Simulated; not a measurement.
# Ga vacancy in GaN: how the atoms around it move

A Ga vacancy in GaN, a crystal with space group F4̄3m: charge state +1, in a supercell of 127 atoms whose total spin moment was set to 2 μB. The atoms were relaxed with r²SCAN.

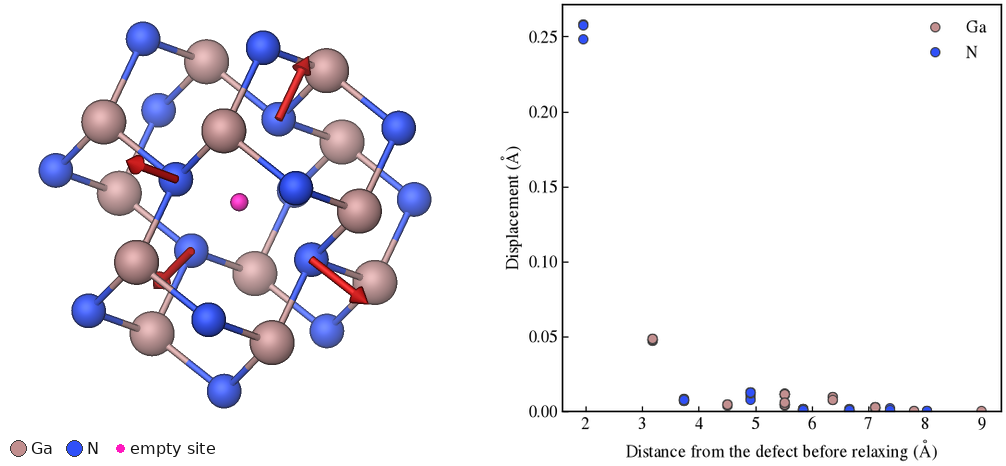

Left: the surroundings of the defect before relaxing, with arrows 6 times as long as the displacements. Right: how far each atom moves.

The nearest neighbours of the empty site are four N. Their distance from it grows from 1.95 to 2.20 Å on average. The largest displacement is 0.26 Å; beyond 6.4 Å, half the shortest distance between a defect and its periodic image, no atom moves by more than 0.01 Å.

Cost of the run (relaxation of atoms, r2SCAN, spin-polarised, Ga63N64, 127 atoms, charge +1, k-mesh 1×1×1, cutoff 500 eV): 12 s of wall time on 1 × NVIDIA GB200 (shared by up to 2 runs) with 32 threads of Arm Neoverse V2, shared host.
